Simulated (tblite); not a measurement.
C4H10BF2GaO: geometry relaxation

C4H10BF2GaO, computed with GFN2-xTB geometry optimisation, gas phase (tblite 0.8.0).

It belongs to a series of runs on one base structure; here: H on C replaced by BF2.

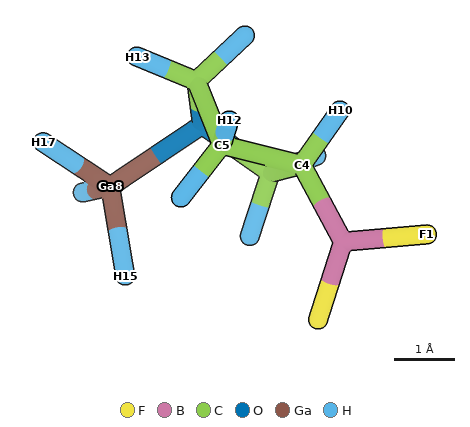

Figure 1. The input geometry (stick view, seen at a tilt; atoms are numbered from 1 in the order of the input). Sticks mark near contacts.

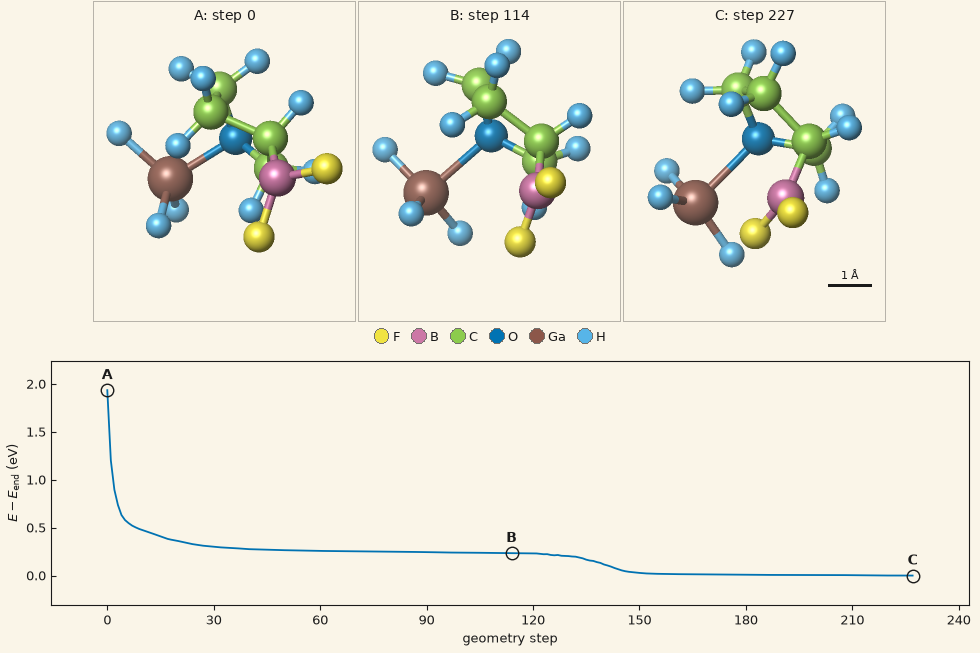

Figure 2. Frames of the relaxation (ball-and-stick view, seen at a tilt) above the curves, on which the letters mark them (steps are counted from 0).

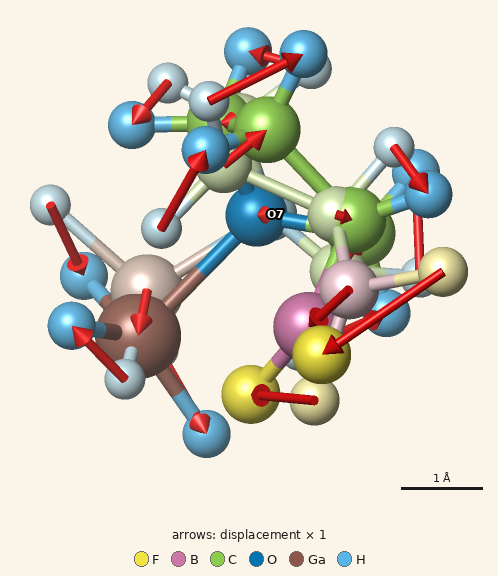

Figure 3. Start (faint) and end (solid) with the displacements as red arrows, at true length (ball-and-stick view, seen at a tilt). The two geometries are laid on each other by the best rigid fit. The atom that moves furthest after the best rigid fit is F1 (1.84 Å). Largest moves by element: F 1.84 Å, H 1.83 Å, B 0.93 Å, C 0.72 Å, Ga 0.66 Å, O 0.24 Å. Among the contacts that change: O7–Ga8 1.848 → 2.125 Å, B2–F3 1.458 → 1.322 Å, F1–B2 1.441 → 1.309 Å, Ga8–H16 1.603 → 1.540 Å. Among the angles that change: H15–Ga8–H16 109.5° → 124.6°, O7–Ga8–H17 106.3° → 92.1°, Ga8–O7–C9 111.3° → 124.8°. The energy falls by 1.935 eV in 227 geometry steps. Largest force component: 3.8 eV/Å at the start, 0.008 eV/Å at the end. (Atoms are counted from 1 in the order of the input.)

The input and output of the run follow.

### Input
```
{"job": {"kind": "relax", "xc": "GFN2-xTB", "basis": "xTB"}, "charge": 0, "multiplicity": 1}
F     -3.673000     0.584700     0.516200
B     -2.273000     0.621800     0.855600
F     -1.808000     1.853100     1.482500
C     -1.309000    -0.121200    -0.121100
C     -0.316100    -1.054800     0.591200
C      0.558400    -1.298800    -0.642700
O      0.857000     0.009100    -1.005800
Ga     2.221800     0.583400     0.099300
C     -0.302400     0.766100    -0.814600
H     -1.842700    -0.737900    -0.874700
H      0.243100    -0.497700     1.375000
H     -0.779700    -1.970900     0.973000
H      1.425800    -1.926000    -0.420600
H     -0.104800    -1.704400    -1.435500
H      1.634000     1.387000     1.372900
H      3.217200     1.535300    -0.720200
H      2.971400    -0.749600     0.624700
H     -0.691400     1.162400    -1.772800
H     -0.038400     1.567500    -0.089600
```

The first line tells a small driver script what to run in tblite; the rest is the geometry in Å.

Command:
```bash
OMP_NUM_THREADS=1 python <driver script> task.json out
```

### Output
```
step      E/eV     max force
  0    -807.22604    4.443
  1    -807.95932    2.359
  2    -808.26580    3.268
  3    -808.42460    1.035
  4    -808.52942    0.630
  5    -808.58200    0.954
  6    -808.61361    0.723
  7    -808.63974    0.393
  8    -808.65828    0.342
  9    -808.67471    0.331
 10    -808.68722    0.246
 11    -808.69927    0.228
 12    -808.71227    0.254
 13    -808.72573    0.282
 14    -808.73916    0.315
 15    -808.75302    0.420
 16    -808.76679    0.389
 17    -808.77824    0.260
 18    -808.78662    0.231
 19    -808.79355    0.214
 20    -808.80067    0.217
 21    -808.80887    0.229
 22    -808.81783    0.258
 23    -808.82620    0.202
 24    -808.83281    0.189
 25    -808.83874    0.214
 26    -808.84474    0.184
 27    -808.84948    0.149
 28    -808.85312    0.157
 29    -808.85697    0.160
 30    -808.86108    0.167
 31    -808.86444    0.129
 32    -808.86695    0.128
 33    -808.86893    0.107
 34    -808.87088    0.111
 35    -808.87298    0.102
 36    -808.87520    0.111
 37    -808.87779    0.142
 38    -808.88076    0.131
 39    -808.88360    0.105
 40    -808.88562    0.100
 41    -808.88680    0.075
 42    -808.88764    0.079
 43    -808.88865    0.067
 44    -808.88979    0.069
 45    -808.89115    0.085
 46    -808.89239    0.087
 47    -808.89342    0.072
 48    -808.89436    0.075
 49    -808.89533    0.078
 50    -808.89629    0.087
 51    -808.89712    0.060
 52    -808.89774    0.044
 53    -808.89827    0.047
 54    -808.89886    0.054
 55    -808.89954    0.060
 56    -808.90027    0.063
 57    -808.90103    0.073
 58    -808.90186    0.070
 59    -808.90279    0.064
 60    -808.90367    0.054
 61    -808.90428    0.051
 62    -808.90464    0.053
 63    -808.90488    0.036
 64    -808.90511    0.031
 65    -808.90531    0.028
 66    -808.90550    0.031
 67    -808.90567    0.039
 68    -808.90594    0.043
 69    -808.90625    0.041
 70    -808.90659    0.040
 71    -808.90693    0.043
 72    -808.90729    0.049
 73    -808.90770    0.055
 74    -808.90816    0.059
 75    -808.90862    0.052
 76    -808.90908    0.055
 77    -808.90957    0.054
 78    -808.91016    0.051
 79    -808.91079    0.049
 80    -808.91132    0.039
 81    -808.91170    0.037
 82    -808.91198    0.035
 83    -808.91234    0.053
 84    -808.91291    0.065
 85    -808.91365    0.054
 86    -808.91432    0.051
 87    -808.91478    0.064
 88    -808.91518    0.053
 89    -808.91567    0.046
 90    -808.91640    0.050
 91    -808.91699    0.067
 92    -808.91766    0.088
 93    -808.91849    0.081
 94    -808.91951    0.075
 95    -808.92038    0.054
 96    -808.92076    0.045
 97    -808.92095    0.038
 98    -808.92111    0.036
 99    -808.92140    0.033
100    -808.92168    0.041
101    -808.92196    0.041
102    -808.92224    0.047
103    -808.92255    0.057
104    -808.92293    0.057
105    -808.92335    0.066
106    -808.92378    0.066
107    -808.92423    0.072
108    -808.92470    0.075
109    -808.92516    0.066
110    -808.92554    0.070
111    -808.92587    0.056
112    -808.92610    0.032
113    -808.92630    0.032
114    -808.92647    0.041
115    -808.92682    0.055
116    -808.92733    0.057
117    -808.92800    0.066
118    -808.92863    0.063
119    -808.92888    0.156
120    -808.92959    0.091
121    -808.93024    0.085
122    -808.93479    0.270
123    -808.93839    0.174
124    -808.93754    0.597
125    -808.94602    0.186
126    -808.94950    0.112
127    -808.94628    0.537
128    -808.95450    0.191
129    -808.95650    0.137
130    -808.95770    0.388
131    -808.96203    0.107
132    -808.96403    0.115
133    -808.97208    0.289
134    -808.98113    0.259
135    -808.99507    0.262
136    -809.00423    0.436
137    -809.00836    1.103
138    -809.02057    0.520
139    -809.02895    0.466
140    -809.04554    0.191
141    -809.05571    0.606
142    -809.06788    0.639
143    -809.08257    0.615
144    -809.09528    0.538
145    -809.10699    0.230
146    -809.11573    0.269
147    -809.12178    0.184
148    -809.12584    0.117
149    -809.12960    0.146
150    -809.13333    0.198
151    -809.13651    0.194
152    -809.13905    0.120
153    -809.14065    0.091
154    -809.14185    0.089
155    -809.14286    0.072
156    -809.14363    0.061
157    -809.14431    0.070
158    -809.14497    0.069
159    -809.14560    0.066
160    -809.14609    0.069
161    -809.14647    0.062
162    -809.14682    0.046
163    -809.14720    0.042
164    -809.14759    0.039
165    -809.14789    0.042
166    -809.14813    0.047
167    -809.14838    0.039
168    -809.14867    0.032
169    -809.14894    0.030
170    -809.14916    0.034
171    -809.14936    0.039
172    -809.14961    0.044
173    -809.15001    0.060
174    -809.15064    0.077
175    -809.15146    0.079
176    -809.15222    0.064
177    -809.15274    0.054
178    -809.15308    0.041
179    -809.15329    0.038
180    -809.15350    0.041
181    -809.15369    0.027
182    -809.15397    0.034
183    -809.15410    0.029
184    -809.15424    0.019
185    -809.15432    0.015
186    -809.15437    0.019
187    -809.15443    0.018
188    -809.15448    0.015
189    -809.15451    0.015
190    -809.15454    0.017
191    -809.15458    0.016
192    -809.15461    0.012
193    -809.15464    0.012
194    -809.15467    0.013
195    -809.15471    0.016
196    -809.15476    0.018
197    -809.15482    0.017
198    -809.15488    0.014
199    -809.15493    0.014
200    -809.15498    0.013
201    -809.15503    0.016
202    -809.15509    0.016
203    -809.15515    0.019
204    -809.15525    0.022
205    -809.15540    0.028
206    -809.15562    0.040
207    -809.15592    0.055
208    -809.15636    0.054
209    -809.15679    0.066
210    -809.15736    0.057
211    -809.15771    0.059
212    -809.15821    0.052
213    -809.15857    0.054
214    -809.15917    0.050
215    -809.15955    0.081
216    -809.15983    0.087
217    -809.16010    0.095
218    -809.16036    0.086
219    -809.16052    0.025
220    -809.16064    0.040
221    -809.16074    0.040
222    -809.16083    0.035
223    -809.16091    0.029
224    -809.16095    0.021
225    -809.16098    0.012
226    -809.16100    0.010
227    -809.16102    0.009
```

### Trajectory as extended XYZ (Å, eV, eV/Å), 6 of the 228 frames kept, from step=0 to step=227
```
19
Properties=species:S:1:pos:R:3:forces:R:3 step=0 energy=-807.22604
F    -3.6730    0.5847    0.5162    3.1580   0.1560   1.4720
B    -2.2730    0.6218    0.8556   -2.2370   3.7710  -0.7170
F    -1.8080    1.8531    1.4825   -1.5020  -3.3000  -1.1290
C    -1.3090   -0.1212   -0.1211   -0.4260  -1.0120   0.7180
C    -0.3161   -1.0548    0.5912   -0.1510  -0.7490  -0.2040
C     0.5584   -1.2988   -0.6427   -0.9960  -1.0520   0.5020
O     0.8570    0.0091   -1.0058    0.6600  -0.1620  -1.1430
Ga    2.2218    0.5834    0.0993    2.2400   0.9110   1.3460
C    -0.3024    0.7661   -0.8146   -0.5660   1.5050   0.0360
H    -1.8427   -0.7379   -0.8747   -0.1170   0.3800   0.4710
H     0.2431   -0.4977    1.3750   -0.2040  -0.4740  -0.3570
H    -0.7797   -1.9709    0.9730    0.1130   0.2310   0.0760
H     1.4258   -1.9260   -0.4206    0.1080   0.2580  -0.3530
H    -0.1048   -1.7044   -1.4355    0.5660  -0.4760   0.1490
H     1.6340    1.3870    1.3729   -0.0420  -0.1780  -0.3480
H     3.2172    1.5353   -0.7202   -0.4410  -0.2800   0.0380
H     2.9714   -0.7496    0.6247   -0.2190   0.2720  -0.2050
H    -0.6914    1.1624   -1.7728    0.2480  -0.0170   0.3250
H    -0.0384    1.5675   -0.0896   -0.1900   0.2190  -0.6770
19
Properties=species:S:1:pos:R:3:forces:R:3 step=45 energy=-808.89115
F    -3.4835    0.5692    1.1097   -0.0020   0.0120  -0.0180
B    -2.2076    0.7752    0.8738    0.0170  -0.0080  -0.0010
F    -1.6332    1.6389    1.6737    0.0070   0.0300  -0.0290
C    -1.4039   -0.0365   -0.2307   -0.0020   0.0820  -0.0140
C    -0.6566   -1.2205    0.4281   -0.0680   0.0210   0.0290
C     0.5338   -1.3860   -0.5033   -0.0300  -0.0290   0.0280
O     0.9347   -0.0482   -0.7546   -0.0120  -0.0290  -0.0040
Ga    2.5344    0.8416    0.2501    0.0210  -0.0010  -0.0480
C    -0.2495    0.7323   -0.9205    0.0120   0.0170   0.0130
H    -2.0806   -0.4285   -0.9959    0.0320  -0.0220   0.0390
H    -0.2911   -0.9282    1.4151    0.0220  -0.0150   0.0140
H    -1.2821   -2.1024    0.5237    0.0080  -0.0660  -0.0530
H     1.3705   -1.9143   -0.0443    0.0490   0.0120  -0.0470
H     0.2478   -1.8676   -1.4476   -0.0070  -0.0100   0.0160
H     1.8089    1.5526    1.4221   -0.0210  -0.0090   0.0240
H     3.0516    1.7335   -0.9097   -0.0380  -0.0060   0.0230
H     3.2999   -0.4781    0.5569    0.0100   0.0240   0.0080
H    -0.4461    0.8674   -1.9909   -0.0050  -0.0020   0.0370
H    -0.0573    1.7088   -0.4630    0.0060   0.0000  -0.0170
19
Properties=species:S:1:pos:R:3:forces:R:3 step=91 energy=-808.91699
F    -3.3317    0.6248    1.2469   -0.0040  -0.0010   0.0160
B    -2.1026    0.8721    0.8538   -0.0280   0.0130   0.0140
F    -1.5322    1.8964    1.4373    0.0090   0.0060  -0.0020
C    -1.3639   -0.0280   -0.2240    0.0150   0.0280  -0.0030
C    -0.6677   -1.2491    0.4285   -0.0070  -0.0110  -0.0430
C     0.5152   -1.4543   -0.5098    0.0230   0.0060   0.0180
O     0.9623   -0.1330   -0.7678   -0.0060   0.0130  -0.0050
Ga    2.4356    0.8669    0.3172   -0.0140   0.0040   0.0150
C    -0.1969    0.6758   -0.9553    0.0040   0.0040  -0.0200
H    -2.0793   -0.4063   -0.9610    0.0230   0.0240   0.0170
H    -0.2939   -1.0045    1.4265   -0.0160   0.0270  -0.0590
H    -1.3318   -2.1059    0.4915    0.0120  -0.0540   0.0030
H     1.3424   -2.0095   -0.0675    0.0320  -0.0090   0.0220
H     0.2067   -1.9260   -1.4540   -0.0070   0.0150   0.0480
H     1.6739    1.2712    1.6096   -0.0160  -0.0200   0.0050
H     2.6712    1.9811   -0.7333    0.0130  -0.0060  -0.0070
H     3.4499   -0.3007    0.4257    0.0060  -0.0180  -0.0100
H    -0.3955    0.7720   -2.0286   -0.0330  -0.0020  -0.0030
H     0.0284    1.6660   -0.5431   -0.0060  -0.0180  -0.0060
19
Properties=species:S:1:pos:R:3:forces:R:3 step=136 energy=-809.00423
F    -2.0755    0.8045    2.0364    0.1300   0.0990  -0.3040
B    -1.4470    1.0415    0.9005   -0.1990   0.0170   0.3880
F    -0.7621    2.1675    0.8668    0.0990  -0.2080   0.0400
C    -1.4441    0.0111   -0.3167    0.0650   0.1440   0.1020
C    -0.9048   -1.3573    0.1765    0.2130  -0.1440   0.0220
C     0.5695   -1.3395   -0.3159   -0.1280  -0.2550   0.0210
O     0.8369    0.0073   -0.6812   -0.0650  -0.1850  -0.0860
Ga    2.1380    0.9812    0.6223   -0.0030  -0.0570   0.0630
C    -0.3555    0.4512   -1.3009    0.1430   0.0610  -0.0670
H    -2.4136   -0.0892   -0.8057    0.0060  -0.0200   0.0490
H    -0.9853   -1.4388    1.2665    0.1660   0.0280  -0.2110
H    -1.4600   -2.1932   -0.2538    0.1110   0.0880  -0.0460
H     1.3187   -1.6388    0.4332   -0.2500   0.0660  -0.1010
H     0.6793   -1.9717   -1.2188   -0.0160   0.1100   0.2780
H     1.6555    0.5035    2.0494   -0.0870   0.1330  -0.1920
H     2.0236    2.4460    0.1403   -0.0270  -0.0620   0.0430
H     3.3509    0.1237    0.0984   -0.0770   0.1120   0.0620
H    -0.4428   -0.0297   -2.2827   -0.0940  -0.0390  -0.0180
H    -0.2917    1.5300   -1.4220    0.0120   0.1110  -0.0450
19
Properties=species:S:1:pos:R:3:forces:R:3 step=182 energy=-809.15397
F    -2.1826    0.9761    1.9747   -0.0140   0.0090   0.0030
B    -1.3586    1.0401    0.9602    0.0160  -0.0180  -0.0160
F    -0.4488    1.9958    1.0312    0.0040  -0.0010  -0.0070
C    -1.3949    0.0331   -0.2711   -0.0250   0.0110   0.0010
C    -0.8709   -1.3670    0.1551    0.0000  -0.0110   0.0160
C     0.5829   -1.3779   -0.3496    0.0310   0.0010  -0.0140
O     0.8594   -0.0549   -0.7917    0.0110   0.0020   0.0030
Ga    2.0286    1.0218    0.6130    0.0010  -0.0050   0.0060
C    -0.3539    0.4364   -1.3250   -0.0170  -0.0050   0.0100
H    -2.3946   -0.0482   -0.6998   -0.0060   0.0000  -0.0050
H    -0.9165   -1.4945    1.2355    0.0020  -0.0040   0.0060
H    -1.4517   -2.1622   -0.3099    0.0040   0.0120  -0.0040
H     1.3156   -1.6242    0.4244   -0.0150   0.0060  -0.0010
H     0.7038   -2.0658   -1.1961   -0.0080  -0.0020   0.0060
H     1.4271    0.5534    1.9728    0.0080  -0.0180   0.0080
H     1.9346    2.4644    0.0862    0.0130   0.0010  -0.0140
H     3.3142    0.2167    0.2340   -0.0060   0.0190   0.0060
H    -0.5505   -0.0481   -2.2910    0.0010   0.0090  -0.0070
H    -0.2529    1.5143   -1.4606   -0.0020  -0.0040   0.0030
19
Properties=species:S:1:pos:R:3:forces:R:3 step=227 energy=-809.16102
F    -2.4728    1.2078    1.7334    0.0050  -0.0020  -0.0060
B    -1.4511    1.0328    0.9333    0.0040   0.0050   0.0030
F    -0.3803    1.7522    1.2219   -0.0060  -0.0010   0.0040
C    -1.4215    0.0154   -0.2859   -0.0050  -0.0050   0.0020
C    -0.8672   -1.3615    0.1867    0.0020  -0.0030  -0.0010
C     0.5781   -1.3758   -0.3420    0.0000  -0.0040   0.0020
O     0.8553   -0.0477   -0.7575   -0.0020  -0.0010   0.0030
Ga    2.0915    1.0156    0.6047   -0.0010  -0.0040   0.0030
C    -0.3498    0.4448   -1.3038    0.0020  -0.0040   0.0050
H    -2.3972   -0.1043   -0.7564   -0.0030   0.0030  -0.0020
H    -0.8867   -1.4451    1.2728    0.0010   0.0040  -0.0020
H    -1.4476   -2.1819   -0.2312    0.0020   0.0020  -0.0010
H     1.3193   -1.6449    0.4152   -0.0030   0.0020  -0.0080
H     0.6742   -2.0476   -1.2047    0.0030   0.0020   0.0030
H     1.6576    0.4627    1.9919   -0.0010   0.0010   0.0000
H     1.8842    2.4693    0.1391    0.0000   0.0070  -0.0030
H     3.3802    0.3093    0.0743    0.0030  -0.0020  -0.0010
H    -0.5226   -0.0179   -2.2850   -0.0020   0.0040   0.0010
H    -0.2533    1.5261   -1.4142    0.0000  -0.0040  -0.0030
```

### Results in brief

| quantity | value |
| --- | --- |
| outcome | converged |
| total energy | −809.1610 eV |
| hardware | 1 CPU thread, shared host |
| wall time | 1.5 s |
| peak memory | 0.18 GiB |

Hardware: one thread of Arm Neoverse V2. The machine was shared with other jobs.
